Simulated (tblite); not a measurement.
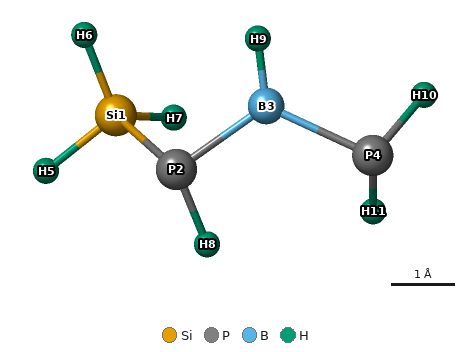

*The input geometry (ball-and-stick view, seen at a tilt; atoms are numbered from 1 in the order of the input).*

## Geometry relaxation, with input and output: BSiP2H7 (part 1 of 3)

BSiP2H7, computed with GFN2-xTB, R-SCC, ALPB solvent benzene (tblite 0.8.0).

The atoms were displaced at random from an optimised geometry.

### What the program printed
```
Step     Time          Energy          fmax
FIRE:    0 17:56:05     -314.126267        2.397578
FIRE:    1 17:56:05     -314.315665        1.565317
FIRE:    2 17:56:05     -314.413278        0.866154
FIRE:    3 17:56:05     -314.417720        0.772510
FIRE:    4 17:56:05     -314.424897        0.593693
FIRE:    5 17:56:05     -314.432083        0.347980
FIRE:    6 17:56:05     -314.436742        0.200629
FIRE:    7 17:56:05     -314.438060        0.302666
FIRE:    8 17:56:05     -314.438236        0.295599
FIRE:    9 17:56:05     -314.438576        0.281777
FIRE:   10 17:56:05     -314.439056        0.261811
FIRE:   11 17:56:05     -314.439646        0.236691
FIRE:   12 17:56:05     -314.440313        0.207674
FIRE:   13 17:56:05     -314.441024        0.176343
FIRE:   14 17:56:05     -314.441754        0.168645
FIRE:   15 17:56:05     -314.442567        0.165085
FIRE:   16 17:56:05     -314.443467        0.160558
FIRE:   17 17:56:05     -314.444477        0.154889
FIRE:   18 17:56:05     -314.445647        0.167624
FIRE:   19 17:56:05     -314.447039        0.176866
FIRE:   20 17:56:05     -314.448698        0.162751
FIRE:   21 17:56:05     -314.450597        0.122157
FIRE:   22 17:56:05     -314.452602        0.104041
FIRE:   23 17:56:05     -314.454514        0.088440
FIRE:   24 17:56:05     -314.456226        0.091443
FIRE:   25 17:56:05     -314.457771        0.096894
FIRE:   26 17:56:05     -314.459015        0.047720
FIRE:   27 17:56:05     -314.459592        0.085592
FIRE:   28 17:56:05     -314.459600        0.098560
FIRE:   29 17:56:05     -314.459650        0.091729
FIRE:   30 17:56:05     -314.459737        0.078782
FIRE:   31 17:56:05     -314.459843        0.061186
FIRE:   32 17:56:05     -314.459947        0.041319
FIRE:   33 17:56:05     -314.460043        0.047265
FIRE:   34 17:56:05     -314.460136        0.062167
FIRE:   35 17:56:05     -314.460236        0.068307
FIRE:   36 17:56:05     -314.460364        0.063574
FIRE:   37 17:56:05     -314.460517        0.046210
FIRE:   38 17:56:05     -314.460672        0.027581
FIRE:   39 17:56:05     -314.460800        0.024912
FIRE:   40 17:56:05     -314.460906        0.034338
FIRE:   41 17:56:05     -314.461019        0.029259
FIRE:   42 17:56:05     -314.461124        0.023477
FIRE:   43 17:56:05     -314.461200        0.035998
FIRE:   44 17:56:05     -314.461298        0.032597
FIRE:   45 17:56:05     -314.461422        0.025685
FIRE:   46 17:56:05     -314.461540        0.034368
FIRE:   47 17:56:05     -314.461673        0.016817
FIRE:   48 17:56:05     -314.461766        0.030805
FIRE:   49 17:56:05     -314.461840        0.023883
FIRE:   50 17:56:05     -314.461898        0.020804
FIRE:   51 17:56:05     -314.461914        0.016422
FIRE:   52 17:56:05     -314.461935        0.014349
FIRE:   53 17:56:05     -314.461954        0.014307
FIRE:   54 17:56:05     -314.461976        0.013823
FIRE:   55 17:56:05     -314.462000        0.009068
converged: True after 55 steps
E: -314.462000 eV
Dipole: 3.3064 D
Si1 +0.4703
P2 -0.3841
B3 +0.2800
P4 -0.2428
H5 -0.0468
H6 -0.0524
H7 -0.0417
H8 +0.0267
H9 -0.1201
H10 +0.0582
H11 +0.0525
Final positions (angstrom):
Si    -1.999728     0.682908    -0.149729
P     -0.638924    -0.766962     0.868080
B      1.020832     0.020736     0.738965
P      2.551792    -0.868803     0.107946
H     -3.281039    -0.017257    -0.228009
H     -2.046997     1.860188     0.717047
H     -1.538342     1.057133    -1.492702
H     -0.584032    -1.752663    -0.099298
H      1.165261     1.048439     1.289806
H      3.149563     0.175429    -0.568130
H      2.056533    -1.471804    -1.033290
largest displacement 0.0787 angstrom
```

### Trajectory as extended XYZ (Å, eV, eV/Å), 43 of the 56 frames kept, from step=0 to step=55
```
11
Properties=species:S:1:pos:R:3:forces:R:3 step=0 energy=-314.12627
Si   -1.9790    0.7243   -0.1515    0.1667  -0.6364  -0.3669
P    -0.5905   -0.7739    0.8486   -1.6755  -0.1592   0.0010
B     0.9917    0.0284    0.7625    1.0862  -1.6068  -1.1940
P     2.5246   -0.9200    0.1312    1.2794   1.9972   0.3501
H    -3.2772    0.0525   -0.2307    0.0184  -0.0734   0.0138
H    -2.0627    1.8265    0.7822    0.1110   0.2972   0.0724
H    -1.5449    1.0251   -1.5499   -0.0517   0.0506   0.4795
H    -0.5194   -1.7801   -0.0864   -0.0128  -0.0741  -0.1021
H     1.1155    1.0072    1.2449    0.3499   2.0580   1.0284
H     3.1740    0.2143   -0.6164   -0.6887  -1.2602   0.8897
H     2.0228   -1.4368   -0.9836   -0.5829  -0.5930  -1.1718
11
Properties=species:S:1:pos:R:3:forces:R:3 step=1 energy=-314.31567
Si   -1.9774    0.7179   -0.1552    0.0881  -0.4043  -0.2061
P    -0.6072   -0.7755    0.8486   -1.0646  -0.1037   0.0030
B     1.0025    0.0123    0.7505    0.6764  -0.3561  -0.4273
P     2.5374   -0.9001    0.1347    0.8839   1.2612  -0.2799
H    -3.2770    0.0517   -0.2306   -0.0104  -0.0825   0.0052
H    -2.0616    1.8295    0.7829    0.1190   0.1483  -0.0481
H    -1.5454    1.0256   -1.5451   -0.0254   0.0642   0.3781
H    -0.5196   -1.7809   -0.0874   -0.0659  -0.0622  -0.0918
H     1.1190    1.0278    1.2552    0.1760   0.8275   0.4242
H     3.1672    0.2017   -0.6075   -0.5507  -0.9708   0.7407
H     2.0170   -1.4428   -0.9953   -0.2264  -0.3216  -0.4980
11
Properties=species:S:1:pos:R:3:forces:R:3 step=3 energy=-314.41772
Si   -1.9750    0.7073   -0.1609   -0.0596  -0.0626   0.0253
P    -0.6351   -0.7783    0.8487   -0.0831  -0.0539   0.0184
B     1.0201   -0.0044    0.7357   -0.0585   0.6954   0.3313
P     2.5598   -0.8672    0.1328    0.1840   0.0059  -0.6325
H    -3.2771    0.0499   -0.2304   -0.0541  -0.0916  -0.0091
H    -2.0589    1.8337    0.7824    0.1262  -0.0530  -0.2056
H    -1.5461    1.0271   -1.5358    0.0225   0.0919   0.1913
H    -0.5208   -1.7824   -0.0896   -0.1386  -0.0271  -0.0700
H     1.1243    1.0553    1.2691    0.0455  -0.2592  -0.1199
H     3.1540    0.1783   -0.5900   -0.1787  -0.2469   0.2737
H     2.0096   -1.4519   -1.0112    0.1946   0.0010   0.1971
11
Properties=species:S:1:pos:R:3:forces:R:3 step=4 energy=-314.42490
Si   -1.9753    0.7070   -0.1607   -0.0612  -0.0729   0.0237
P    -0.6355   -0.7786    0.8488   -0.0585  -0.0377   0.0209
B     1.0198   -0.0007    0.7374   -0.0386   0.5366   0.2511
P     2.5608   -0.8672    0.1295    0.1235   0.0141  -0.5009
H    -3.2773    0.0494   -0.2304   -0.0532  -0.0899  -0.0093
H    -2.0582    1.8335    0.7814    0.1236  -0.0436  -0.1959
H    -1.5460    1.0275   -1.5349    0.0238   0.0922   0.1825
H    -0.5215   -1.7825   -0.0900   -0.1319  -0.0214  -0.0684
H     1.1246    1.0539    1.2684    0.0541  -0.1656  -0.0726
H     3.1531    0.1770   -0.5886   -0.1507  -0.1996   0.2263
H     2.0106   -1.4519   -1.0101    0.1689  -0.0123   0.1426
11
Properties=species:S:1:pos:R:3:forces:R:3 step=5 energy=-314.43208
Si   -1.9757    0.7065   -0.1605   -0.0629  -0.0869   0.0217
P    -0.6361   -0.7790    0.8489   -0.0255  -0.0166   0.0239
B     1.0194    0.0043    0.7398   -0.0148   0.3180   0.1406
P     2.5621   -0.8671    0.1249    0.0439   0.0215  -0.3183
H    -3.2778    0.0487   -0.2305   -0.0522  -0.0878  -0.0095
H    -2.0572    1.8331    0.7798    0.1197  -0.0302  -0.1819
H    -1.5458    1.0282   -1.5334    0.0258   0.0925   0.1697
H    -0.5226   -1.7827   -0.0905   -0.1227  -0.0128  -0.0656
H     1.1249    1.0521    1.2676    0.0665  -0.0346  -0.0064
H     3.1517    0.1752   -0.5866   -0.1104  -0.1313   0.1593
H     2.0120   -1.4519   -1.0087    0.1326  -0.0318   0.0664
11
Properties=species:S:1:pos:R:3:forces:R:3 step=7 energy=-314.43806
Si   -1.9773    0.7045   -0.1600   -0.0626  -0.1168   0.0184
P    -0.6373   -0.7798    0.8495    0.0446   0.0226   0.0260
B     1.0186    0.0155    0.7450    0.0254  -0.1616  -0.1038
P     2.5644   -0.8668    0.1142   -0.1239   0.0161   0.1134
H    -3.2791    0.0465   -0.2308   -0.0516  -0.0840  -0.0097
H    -2.0541    1.8321    0.7750    0.1077   0.0044  -0.1435
H    -1.5452    1.0306   -1.5289    0.0309   0.0918   0.1325
H    -0.5258   -1.7831   -0.0922   -0.1005   0.0126  -0.0520
H     1.1264    1.0494    1.2665    0.0938   0.2517   0.1394
H     3.1484    0.1709   -0.5816   -0.0073   0.0435  -0.0055
H     2.0159   -1.4524   -1.0060    0.0436  -0.0804  -0.1151
11
Properties=species:S:1:pos:R:3:forces:R:3 step=8 energy=-314.43824
Si   -1.9773    0.7044   -0.1600   -0.0622  -0.1163   0.0185
P    -0.6372   -0.7797    0.8495    0.0437   0.0215   0.0255
B     1.0186    0.0154    0.7449    0.0251  -0.1536  -0.0999
P     2.5644   -0.8668    0.1143   -0.1221   0.0155   0.1097
H    -3.2791    0.0464   -0.2308   -0.0517  -0.0841  -0.0097
H    -2.0541    1.8321    0.7749    0.1075   0.0045  -0.1432
H    -1.5452    1.0306   -1.5288    0.0308   0.0916   0.1320
H    -0.5259   -1.7831   -0.0922   -0.1005   0.0130  -0.0515
H     1.1265    1.0495    1.2666    0.0930   0.2453   0.1362
H     3.1484    0.1709   -0.5816   -0.0079   0.0424  -0.0045
H     2.0159   -1.4525   -1.0060    0.0443  -0.0798  -0.1133
11
Properties=species:S:1:pos:R:3:forces:R:3 step=9 energy=-314.43858
Si   -1.9774    0.7042   -0.1599   -0.0614  -0.1153   0.0188
P    -0.6372   -0.7797    0.8495    0.0418   0.0194   0.0247
B     1.0187    0.0152    0.7448    0.0245  -0.1378  -0.0922
P     2.5642   -0.8667    0.1144   -0.1185   0.0143   0.1025
H    -3.2792    0.0463   -0.2308   -0.0520  -0.0843  -0.0096
H    -2.0539    1.8321    0.7747    0.1070   0.0046  -0.1426
H    -1.5451    1.0308   -1.5287    0.0308   0.0913   0.1311
H    -0.5260   -1.7831   -0.0923   -0.1005   0.0136  -0.0505
H     1.1266    1.0498    1.2667    0.0916   0.2326   0.1300
H     3.1484    0.1710   -0.5816   -0.0090   0.0402  -0.0024
H     2.0160   -1.4526   -1.0062    0.0456  -0.0785  -0.1097
11
Properties=species:S:1:pos:R:3:forces:R:3 step=10 energy=-314.43906
Si   -1.9775    0.7040   -0.1599   -0.0603  -0.1139   0.0192
P    -0.6371   -0.7797    0.8496    0.0391   0.0164   0.0234
B     1.0187    0.0149    0.7446    0.0237  -0.1150  -0.0810
P     2.5640   -0.8667    0.1146   -0.1132   0.0125   0.0921
H    -3.2793    0.0461   -0.2308   -0.0523  -0.0846  -0.0095
H    -2.0537    1.8321    0.7745    0.1063   0.0048  -0.1417
H    -1.5451    1.0309   -1.5284    0.0308   0.0908   0.1298
H    -0.5262   -1.7831   -0.0924   -0.1004   0.0144  -0.0491
H     1.1268    1.0503    1.2670    0.0894   0.2143   0.1209
H     3.1484    0.1711   -0.5817   -0.0106   0.0370   0.0006
H     2.0160   -1.4527   -1.0064    0.0475  -0.0767  -0.1046
11
Properties=species:S:1:pos:R:3:forces:R:3 step=12 energy=-314.44031
Si   -1.9779    0.7034   -0.1598   -0.0570  -0.1097   0.0203
P    -0.6369   -0.7796    0.8497    0.0318   0.0082   0.0201
B     1.0188    0.0142    0.7441    0.0207  -0.0529  -0.0506
P     2.5633   -0.8666    0.1152   -0.0981   0.0075   0.0628
H    -3.2796    0.0457   -0.2308   -0.0532  -0.0854  -0.0093
H    -2.0531    1.8322    0.7737    0.1042   0.0055  -0.1390
H    -1.5449    1.0314   -1.5277    0.0307   0.0893   0.1257
H    -0.5268   -1.7830   -0.0927   -0.1000   0.0169  -0.0451
H     1.1273    1.0516    1.2677    0.0833   0.1642   0.0961
H     3.1483    0.1713   -0.5817   -0.0150   0.0279   0.0089
H     2.0163   -1.4532   -1.0070    0.0528  -0.0715  -0.0901
11
Properties=species:S:1:pos:R:3:forces:R:3 step=13 energy=-314.44102
Si   -1.9781    0.7029   -0.1597   -0.0550  -0.1070   0.0210
P    -0.6367   -0.7795    0.8498    0.0275   0.0034   0.0182
B     1.0189    0.0138    0.7438    0.0185  -0.0166  -0.0328
P     2.5629   -0.8666    0.1155   -0.0888   0.0046   0.0451
H    -3.2798    0.0453   -0.2309   -0.0537  -0.0859  -0.0091
H    -2.0527    1.8322    0.7731    0.1027   0.0059  -0.1371
H    -1.5448    1.0318   -1.5272    0.0306   0.0883   0.1230
H    -0.5272   -1.7830   -0.0929   -0.0995   0.0184  -0.0426
H     1.1277    1.0524    1.2682    0.0797   0.1346   0.0814
H     3.1483    0.1714   -0.5817   -0.0177   0.0223   0.0140
H     2.0165   -1.4535   -1.0074    0.0558  -0.0682  -0.0812
11
Properties=species:S:1:pos:R:3:forces:R:3 step=14 energy=-314.44175
Si   -1.9784    0.7024   -0.1596   -0.0528  -0.1040   0.0216
P    -0.6366   -0.7794    0.8499    0.0230  -0.0015   0.0164
B     1.0190    0.0134    0.7435    0.0158   0.0207  -0.0144
P     2.5624   -0.8665    0.1159   -0.0787   0.0017   0.0264
H    -3.2800    0.0449   -0.2309   -0.0542  -0.0863  -0.0089
H    -2.0522    1.8322    0.7725    0.1011   0.0065  -0.1348
H    -1.5446    1.0322   -1.5266    0.0304   0.0872   0.1200
H    -0.5276   -1.7829   -0.0931   -0.0989   0.0200  -0.0401
H     1.1280    1.0532    1.2687    0.0758   0.1039   0.0662
H     3.1482    0.1716   -0.5816   -0.0204   0.0164   0.0193
H     2.0167   -1.4538   -1.0078    0.0589  -0.0646  -0.0717
11
Properties=species:S:1:pos:R:3:forces:R:3 step=16 energy=-314.44347
Si   -1.9791    0.7009   -0.1593   -0.0474  -0.0961   0.0230
P    -0.6361   -0.7794    0.8501    0.0132  -0.0113   0.0129
B     1.0193    0.0128    0.7429    0.0076   0.0999   0.0248
P     2.5611   -0.8665    0.1166   -0.0544  -0.0042  -0.0165
H    -3.2807    0.0438   -0.2311   -0.0547  -0.0870  -0.0084
H    -2.0509    1.8323    0.7706    0.0963   0.0082  -0.1282
H    -1.5442    1.0334   -1.5249    0.0299   0.0837   0.1114
H    -0.5290   -1.7827   -0.0937   -0.0960   0.0237  -0.0340
H     1.1292    1.0554    1.2699    0.0667   0.0363   0.0328
H     3.1480    0.1719   -0.5815   -0.0263   0.0024   0.0313
H     2.0175   -1.4547   -1.0090    0.0651  -0.0557  -0.0492
11
Properties=species:S:1:pos:R:3:forces:R:3 step=17 energy=-314.44448
Si   -1.9797    0.6999   -0.1592   -0.0444  -0.0911   0.0235
P    -0.6359   -0.7793    0.8503    0.0087  -0.0151   0.0118
B     1.0194    0.0128    0.7426    0.0019   0.1344   0.0421
P     2.5603   -0.8664    0.1170   -0.0414  -0.0065  -0.0377
H    -3.2813    0.0430   -0.2311   -0.0545  -0.0871  -0.0080
H    -2.0499    1.8323    0.7693    0.0930   0.0094  -0.1235
H    -1.5439    1.0342   -1.5238    0.0295   0.0813   0.1057
H    -0.5299   -1.7825   -0.0941   -0.0934   0.0256  -0.0309
H     1.1299    1.0565    1.2706    0.0619   0.0043   0.0172
H     3.1478    0.1721   -0.5813   -0.0288  -0.0047   0.0371
H     2.0180   -1.4554   -1.0097    0.0675  -0.0505  -0.0373
```

Cost: the tblite run behind this (11 atoms in its input) took 0.6 s (wall time) on one thread of Intel Xeon 6975P-C (Granite Rapids). The host was shared with other jobs, which can slow a run.
